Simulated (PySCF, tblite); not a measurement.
# C₆H₈GeO₂S: geometry, infrared bands and NMR shifts

What infrared bands and NMR shifts should C₆H₈GeO₂S (`C#C[C@@H]1C[CH2][Ge@@H]([C](=O)O)[S]1`) show?

The runs use tblite 0.8.0 and PySCF 2.14.0, with density-fitted response routines of our own; the level of theory stands in each step. All values are computed, except where a source is named. Atoms count from 0, in the outputs and in this text.

## (1) The starting structure

18 atoms, charge 0, multiplicity 1; geometry from: force field or distance geometry start.

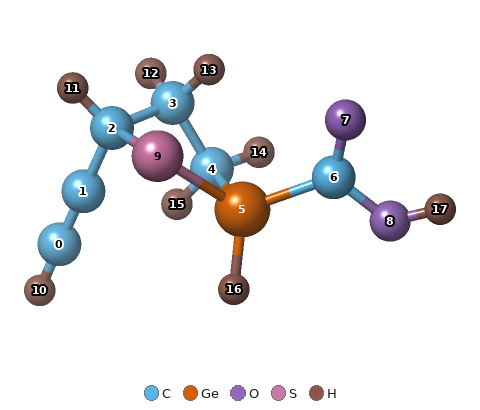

As it starts; carbon blue, germanium orange, oxygen purple, sulfur pink, hydrogen brown, atoms numbered; sticks join atoms by distance.

## (2) Relaxing the molecule with GFN2-xTB

What the job is given:

```
{"job": {"kind": "relax", "xc": "GFN2-xTB", "basis": "xTB"}, "charge": 0, "multiplicity": 1}
C      2.926000    -1.128800    -0.992800
C      2.267200    -0.085900    -0.971000
C      1.502300     1.143800    -0.902000
C      0.746700     1.176800     0.400000
C      0.283300    -0.267400     0.694600
Ge    -0.897900    -0.585500    -0.864400
C     -2.703100    -0.131600    -0.460100
O     -3.165500     1.035500    -0.529700
O     -3.541800    -1.181500    -0.048800
S      0.122400     0.953000    -2.116200
H      3.477700    -2.040800    -1.002600
H      2.095700     2.033800    -1.091000
H      1.442700     1.523600     1.183500
H     -0.133000     1.839000     0.358300
H     -0.337000    -0.268300     1.609300
H      1.126100    -0.962600     0.710500
H     -0.712300    -1.994300    -1.437600
H     -4.508100    -1.052500     0.183600
```

Command:

```
$ OMP_NUM_THREADS=1 python probes_run.py task.json out
```

This one command runs all jobs of the session in turn.

Log:

```text
step      E/eV     max force
  0    -820.32101    5.926
  1    -820.43103    8.828
  2    -820.82473    3.904
  3    -820.85155    3.621
  4    -820.97687    0.805
  5    -821.02369    0.815
  6    -821.07634    1.140
  7    -821.11420    0.489
  8    -821.12803    0.354
  9    -821.14666    0.526
 10    -821.16167    0.631
 11    -821.17412    0.338
 12    -821.18214    0.192
 13    -821.19046    0.362
 14    -821.20121    0.511
 15    -821.21330    0.390
 16    -821.22441    0.367
 17    -821.23306    0.256
 18    -821.23937    0.299
 19    -821.24468    0.233
 20    -821.24983    0.224
 21    -821.25453    0.223
 22    -821.25861    0.196
 23    -821.26215    0.146
 24    -821.26533    0.198
 25    -821.26864    0.201
 26    -821.27241    0.191
 27    -821.27634    0.171
 28    -821.27992    0.137
 29    -821.28296    0.152
 30    -821.28566    0.160
 31    -821.28826    0.131
 32    -821.29065    0.115
 33    -821.29271    0.131
 34    -821.29474    0.133
 35    -821.29714    0.154
 36    -821.29985    0.149
 37    -821.30224    0.158
 38    -821.30384    0.130
 39    -821.30486    0.084
 40    -821.30570    0.093
 41    -821.30652    0.085
 42    -821.30722    0.083
 43    -821.30775    0.074
 44    -821.30818    0.055
 45    -821.30865    0.063
 46    -821.30921    0.064
 47    -821.30988    0.094
 48    -821.31073    0.111
 49    -821.31182    0.108
 50    -821.31309    0.117
 51    -821.31423    0.099
 52    -821.31505    0.076
 53    -821.31570    0.087
 54    -821.31644    0.092
 55    -821.31735    0.081
 56    -821.31815    0.066
 57    -821.31887    0.072
 58    -821.31957    0.077
 59    -821.32046    0.086
 60    -821.32149    0.096
 61    -821.32238    0.070
 62    -821.32298    0.061
 63    -821.32350    0.065
 64    -821.32414    0.068
 65    -821.32499    0.075
 66    -821.32593    0.071
 67    -821.32670    0.085
 68    -821.32732    0.058
 69    -821.32778    0.052
 70    -821.32839    0.056
 71    -821.32905    0.062
 72    -821.32983    0.062
 73    -821.33051    0.066
 74    -821.33116    0.071
 75    -821.33171    0.110
 76    -821.33255    0.079
 77    -821.33340    0.060
 78    -821.33432    0.067
 79    -821.33483    0.073
 80    -821.33569    0.067
 81    -821.33628    0.070
 82    -821.33671    0.044
 83    -821.33705    0.046
 84    -821.33742    0.051
 85    -821.33787    0.077
 86    -821.33840    0.104
 87    -821.33887    0.098
 88    -821.33931    0.074
 89    -821.33965    0.043
 90    -821.33994    0.045
 91    -821.34026    0.062
 92    -821.34054    0.091
 93    -821.34100    0.061
 94    -821.34147    0.058
 95    -821.34217    0.067
 96    -821.34268    0.095
 97    -821.34325    0.080
 98    -821.34347    0.079
 99    -821.34373    0.065
100    -821.34384    0.032
101    -821.34399    0.033
102    -821.34424    0.035
103    -821.34436    0.022
104    -821.34446    0.016
105    -821.34451    0.018
106    -821.34455    0.028
107    -821.34458    0.024
108    -821.34462    0.015
109    -821.34468    0.026
110    -821.34474    0.023
111    -821.34480    0.018
112    -821.34485    0.015
113    -821.34488    0.013
114    -821.34491    0.015
115    -821.34494    0.013
116    -821.34497    0.017
117    -821.34499    0.008
```

Along the way: (not every step is listed)

```
step  energy from step 0 (eV)  largest force (eV/Å)
   0                   0.0000                5.9265
   1                  -0.1100                8.8282
   2                  -0.5037                3.9039
   3                  -0.5305                3.6212
   4                  -0.6559                0.8053
   5                  -0.7027                0.8146
   6                  -0.7553                1.1405
   7                  -0.7932                0.4894
   8                  -0.8070                0.3543
  18                  -0.9184                0.2991
  28                  -0.9589                0.1365
  38                  -0.9828                0.1299
  48                  -0.9897                0.1113
  58                  -0.9986                0.0767
  68                  -1.0063                0.0578
  78                  -1.0133                0.0667
  88                  -1.0183                0.0736
  98                  -1.0225                0.0785
 108                  -1.0236                0.0146
 112                  -1.0238                0.0149
 113                  -1.0239                0.0135
 114                  -1.0239                0.0146
 115                  -1.0239                0.0130
 116                  -1.0240                0.0173
 117                  -1.0240                0.0082
```

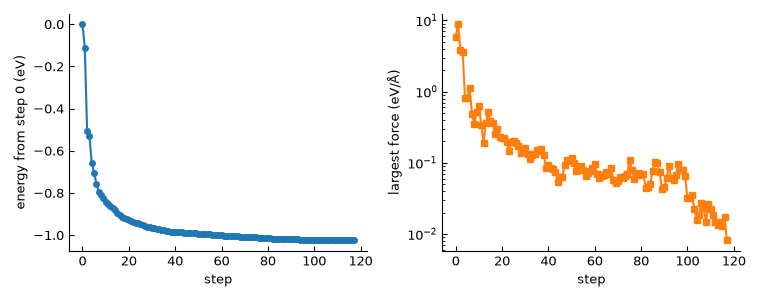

Energy and force, step by step.

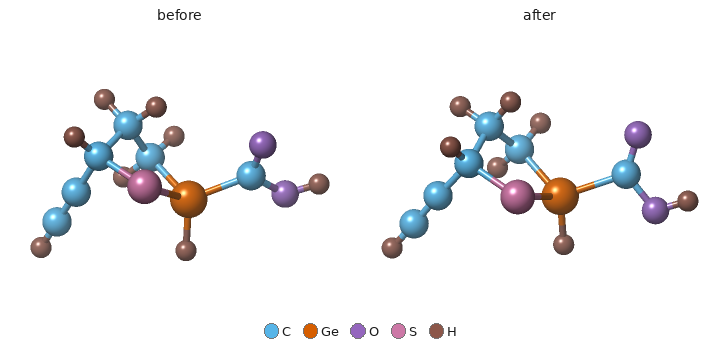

The geometry before (left) and after (right).

Close pairs (by a distance rule), those that changed most:

```
  bond  before (Å)  after (Å)  change (Å)
Ge5–C6       1.905      2.012      +0.107
 C6–O8       1.405      1.328      -0.078
 C6–O7       1.257      1.197      -0.060
 C0–C1       1.234      1.198      -0.036
O8–H17       1.002      0.976      -0.027
C4–Ge5       1.982      2.005      +0.024
 C2–C3       1.506      1.528      +0.022
 C3–C4       1.545      1.524      -0.021
```

The final coordinates are the input of the step that follows.

## (3) Vibrational analysis with GFN2-xTB

What the job is given:

```
{"job": {"kind": "ir", "xc": "GFN2-xTB", "basis": "xTB"}, "charge": 0, "multiplicity": 1}
C      3.186327    -0.979521    -1.200273
C      2.413085    -0.071246    -1.092161
C      1.426984     0.972136    -0.974533
C      0.927320     1.138416     0.459947
C      0.225498    -0.129200     0.932619
Ge    -0.987542    -0.683325    -0.564895
C     -2.916489    -0.166657    -0.318716
O     -3.319916     0.820767     0.224526
O     -3.697412    -1.095477    -0.857193
S     -0.009557     0.590037    -2.095525
H      3.887512    -1.753319    -1.300051
H      1.830325     1.911301    -1.361026
H      1.778130     1.374586     1.104950
H      0.228523     1.978054     0.485530
H     -0.331666     0.055658     1.849709
H      0.950820    -0.921470     1.121610
H     -0.959115    -2.168588    -0.920582
H     -4.641586    -0.865837    -0.770353
```

Log:

```text
mode    cm-1     km/mol
  1      28.1      0.86
  2      32.7      3.07
  3      59.0      0.38
  4      80.1      0.49
  5     135.8      1.13
  6     163.6      0.53
  7     224.6      5.34
  8     257.9      0.05
  9     274.9     17.76
 10     329.2     25.43
 11     367.7      4.49
 12     393.3     31.28
 13     427.2      0.56
 14     455.1     26.51
 15     525.5      5.53
 16     535.6     70.09
 17     590.7     81.80
 18     599.3    194.21
 19     614.8     52.86
 20     655.0     14.40
 21     670.7     23.84
 22     695.4    160.37
 23     702.5     31.80
 24     778.8     59.12
 25     878.9      3.10
 26     944.2      5.66
 27    1003.9      2.28
 28    1087.1      2.59
 29    1094.1     35.78
 30    1112.3    223.61
 31    1133.1      1.04
 32    1169.2      8.33
 33    1196.6     63.89
 34    1237.9      1.28
 35    1254.2      1.28
 36    1320.4      0.83
 37    1435.9      2.20
 38    1466.8      5.36
 39    1779.7    490.67
 40    1808.9    328.43
 41    2277.1      3.55
 42    2946.8      6.72
 43    2956.7     34.49
 44    2969.7      5.90
 45    2974.3     41.97
 46    2991.1     16.31
 47    3334.8     10.38
 48    3395.8      5.71
```

Which atoms move in the most intense modes:

```
cm⁻¹  km/mol                       atoms
 536    70.1                    H16 50 %
 591    81.8           H16 29 %, C4 17 %
 599   194.2  H16 50 %, C6 15 %, O7 12 %
 695   160.4  H17 58 %, C6 15 %, O8 11 %
1112   223.6  O8 46 %, C6 24 %, H17 17 %
1197    63.9           H17 54 %, C6 34 %
1780   490.7            C6 60 %, O7 38 %
1809   328.4                    H16 98 %
```

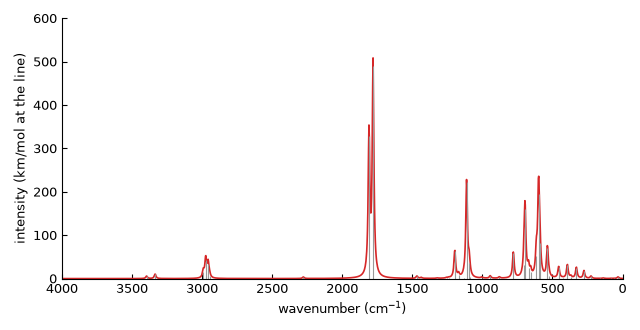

The infrared spectrum from these modes, unscaled. Lines are broadened to a width of 14 cm⁻¹ (Lorentzian).

## (4) Nuclear shieldings: PBE0/pcSseg-1

Same as in step 3 but for these lines:

```diff
@@ -1,2 +1,2 @@
-{"job": {"kind": "ir", "xc": "GFN2-xTB", "basis": "xTB"}, "charge": 0, "multiplicity": 1}
+{"job": {"kind": "nmr", "xc": "PBE0", "basis": "pcSseg-1"}, "charge": 0, "multiplicity": 1}
 C      3.186327    -0.979521    -1.200273
```

With the program's defaults for keys left out, this is: GIAO PBE0/pcSseg-1 NMR shielding, non-relativistic, gas phase.

Log:

```text
coarse grid: 74952 points
cycle   1  E = -2857.7221476398  dE =  9.473e-01  |g| = 1.285e+00  |ddm| = 4.283e+00
cycle   2  E = -2857.2641431958  dE =  4.580e-01  |g| = 1.997e+00  |ddm| = 2.081e+00
cycle   3  E = -2857.9089306708  dE = -6.448e-01  |g| = 4.738e-01  |ddm| = 1.522e+00
cycle   4  E = -2857.9476496246  dE = -3.872e-02  |g| = 1.311e-01  |ddm| = 3.324e-01
cycle   5  E = -2857.9502063459  dE = -2.557e-03  |g| = 3.879e-02  |ddm| = 9.386e-02
cycle   6  E = -2857.9504845849  dE = -2.782e-04  |g| = 9.987e-03  |ddm| = 3.263e-02
cycle   7  E = -2857.9504989665  dE = -1.438e-05  |g| = 4.382e-03  |ddm| = 9.592e-03
cycle   8  E = -2857.9505031170  dE = -4.150e-06  |g| = 1.610e-03  |ddm| = 4.112e-03
final grid: 157424 points
cycle   9  E = -2857.9505536570  dE =  2.192e-06  |g| = 3.466e-03  |ddm| = 4.054e-03
cycle  10  E = -2857.9505417884  dE =  1.187e-05  |g| = 7.803e-03  |ddm| = 7.978e-03
cycle  11  E = -2857.9505565223  dE = -1.473e-05  |g| = 3.317e-04  |ddm| = 5.581e-03
cycle  12  E = -2857.9505565417  dE = -1.943e-08  |g| = 2.955e-05  |ddm| = 2.209e-04
cycle  13  E = -2857.9505565419  dE = -1.428e-10  |g| = 1.550e-05  |ddm| = 3.335e-05
converged SCF energy = -2857.9505565419

GIAO shielding tensors (ppm)
atom      isotropic    diamagn.    paramagn.     s11        s22        s33       span
  0 C      103.582     257.954    -154.372     33.822     51.762    225.161    191.339
  1 C       97.727     264.356    -166.629    -14.785      6.044    301.921    316.706
  2 C      141.837     247.534    -105.697    108.878    156.265    160.369     51.491
  3 C      147.522     247.073     -99.551    129.261    142.135    171.169     41.909
  4 C      167.413     249.373     -81.959    143.817    173.811    184.612     40.794
  5 Ge    1355.267    2754.985   -1399.718   1255.415   1371.599   1438.788    183.373
  6 C        5.499     257.134    -251.635    -98.299     42.361     72.435    170.735
  7 O     -151.886     402.215    -554.101   -445.663   -240.116    230.122    675.784
  8 O      101.364     389.454    -288.090    -65.660    136.875    232.878    298.538
  9 S      534.833    1056.386    -521.553    298.181    456.971    849.346    551.165
 10 H       29.660      34.249      -4.589     24.498     24.978     39.505     15.007
 11 H       27.545      28.334      -0.789     22.863     24.396     35.377     12.514
 12 H       29.315      29.240       0.075     23.940     26.793     37.211     13.270
 13 H       29.961      30.902      -0.941     25.534     26.932     37.416     11.882
 14 H       29.882      30.681      -0.799     24.420     27.395     37.831     13.411
 15 H       29.796      30.660      -0.864     25.008     26.850     37.531     12.523
 16 H       25.770      28.294      -2.524     18.256     21.158     37.896     19.640
 17 H       25.034      26.914      -1.880     17.882     22.674     34.546     16.664
```

Run time: 1.9 min. Hardware: 1 thread of Arm Neoverse N1, shared host; peak memory 1.1 GiB.

Shifts follow as δ = σ(reference) − σ, with reference shieldings (ppm) from runs at the same level and on the same kind of geometry: ¹H TMS 31.72, ¹³C TMS 186.9, ¹⁷O H2O 336.1, ³³S CS2 504, ⁷³Ge GeMe4 1331. The references are single molecules in the gas phase, so shifts against H2O, NH3, PH3, H3PO4 or CFCl3 are not on the usual liquid scales and can be off by tens of ppm.

```
atoms                                                     environment  σ (ppm)  δ (ppm)
   C6                                                 carbonyl carbon      5.5    181.4
   C1                                                   alkyne carbon     97.7     89.2
   C0                                          terminal alkyne carbon    103.6     83.3
   C2                                  propargylic sp3 CH bonded to S    141.8     45.1
   C3                                               sp3 CH2 in a ring    147.5     39.4
   C4                                            sp3 CH2 bonded to Ge    167.4     19.5
  H17                             hydrogen on an acid hydroxyl oxygen    25.03     6.68
  H16  hydrogen on a germanium bonded to 2 C, S, in a 5-membered ring    25.77     5.95
  H11                    hydrogen on a propargylic sp3 CH bonded to S    27.55     4.17
  H12                                hydrogen on an sp3 CH2 in a ring    29.31     2.40
  H10                            hydrogen on a terminal alkyne carbon    29.66     2.06
  H15                             hydrogen on an sp3 CH2 bonded to Ge    29.80     1.92
  H14                             hydrogen on an sp3 CH2 bonded to Ge    29.88     1.83
  H13                                hydrogen on an sp3 CH2 in a ring    29.96     1.76
  Ge5             germanium bonded to 2 C, S, H, in a 5-membered ring     1355      -24
   O7                                                 carbonyl oxygen   -151.9    488.0
   O8                                            acid hydroxyl oxygen    101.4    234.7
   S9                    sulfur bonded to C, Ge, in a 5-membered ring      535      -31
```

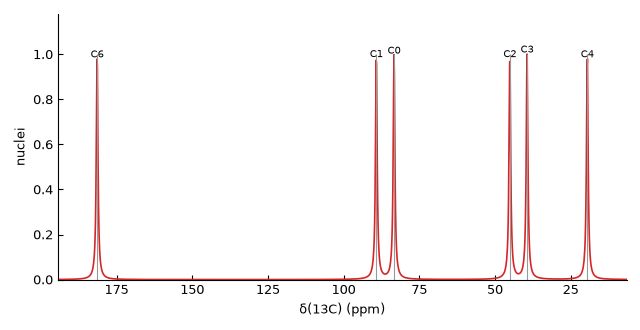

¹³C lines at the computed shifts, without couplings. Lines are broadened to a width of 0.65 ppm (Lorentzian).

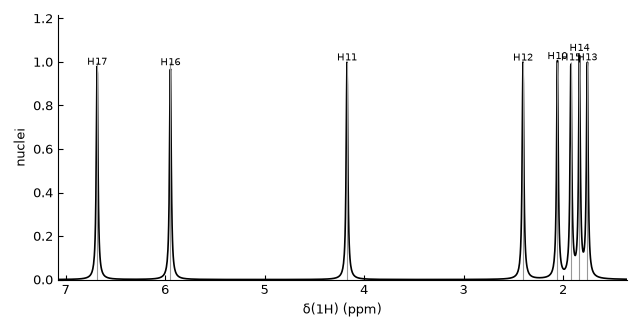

¹H lines at the computed shifts, without couplings. Lines are broadened to a width of 0.02 ppm (Lorentzian).

Charges from the same density, by scheme (e):

```
atoms  Mulliken    IAO  Hirshfeld  ESP fit
   C0     -0.38  -0.24      -0.11    -0.47
   C1      0.37  -0.04      -0.05     0.13
   C2     -0.42  -0.18      -0.01    -0.22
   C3     -0.12  -0.25      -0.07    -0.20
   C4     -0.46  -0.49      -0.14    -0.41
  Ge5      0.57   0.64       0.34     0.34
   C6      0.20   0.32       0.12     0.61
   O7     -0.38  -0.44      -0.27    -0.51
   O8     -0.35  -0.47      -0.17    -0.60
   S9     -0.12  -0.16      -0.09    -0.22
```

IAO charges:

C0 -0.24; C1 -0.04; C2 -0.18; C3 -0.25; C4 -0.49; Ge5 0.64; C6 0.32; O7 -0.44; O8 -0.47; S9 -0.16; H10 0.20; H11 0.18; H12 0.15; H13 0.15; H14 0.16; H15 0.16; H16 -0.08; H17 0.36

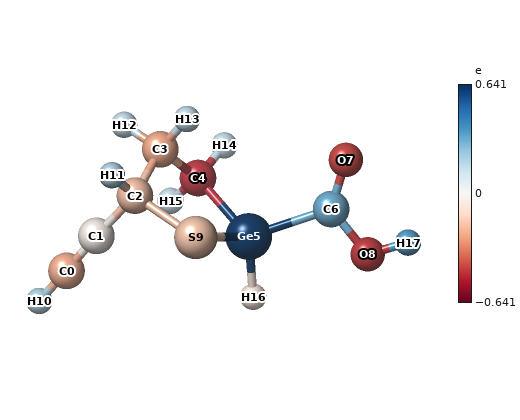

IAO charges, as colours on the atoms.

Mayer bond orders: C0–C1 2.53, C1–C2 0.90, C2–C3 1.00, C3–C4 1.01, C4–Ge5 0.96, Ge5–C6 0.72, C6–O7 1.91, C6–O8 1.11, Ge5–S9 1.03, S9–C2 1.03.

Ring of atoms C2, C3, C4, Ge5, S9: NICS(0) -8.5, NICS(1) -4.8, NICS(1)zz -4.8 ppm (means of both faces).

## (5) Summary of results

| quantity | value |
| --- | --- |
| strongest single infrared mode (GFN2-xTB) | 1780 cm⁻¹, 491 km/mol |
| zero-point energy (GFN2-xTB) | 76.3 kcal/mol |
| ¹³C shifts against TMS (PBE0/pcSseg-1) | 181.4, 89.2, 83.3, 45.1, 39.4, 19.5 ppm |
| ¹H shifts against TMS (PBE0/pcSseg-1) | 6.68, 5.95, 4.17, 2.40, 2.06, 1.92, 1.83, 1.76 ppm |
| ⁷³Ge shifts against GeMe4 (PBE0/pcSseg-1) | -24 ppm |
| ¹⁷O shifts against H2O (PBE0/pcSseg-1) | 488.0, 234.7 ppm |
| ³³S shifts against CS2 (PBE0/pcSseg-1) | -31 ppm |

Over 117 steps the energy fell by 1.024 eV; of the close pairs, Ge5–C6 changed most, 1.905 to 2.012 Å. No mode is imaginary among the 48: a minimum at this level. The strongest single mode, at 1780 cm⁻¹, moves mainly C6 and O7. GFN2-xTB is a fitted tight-binding method: band positions and strengths are rough. Its intensities can rank the bands wrongly. At PBE0/pcSseg-1: The widest tensor belongs to O7: span 676 ppm, with a paramagnetic part of -554 ppm. Spin-orbit coupling is left out, which matters for shieldings and couplings at and beside the heavy atoms.
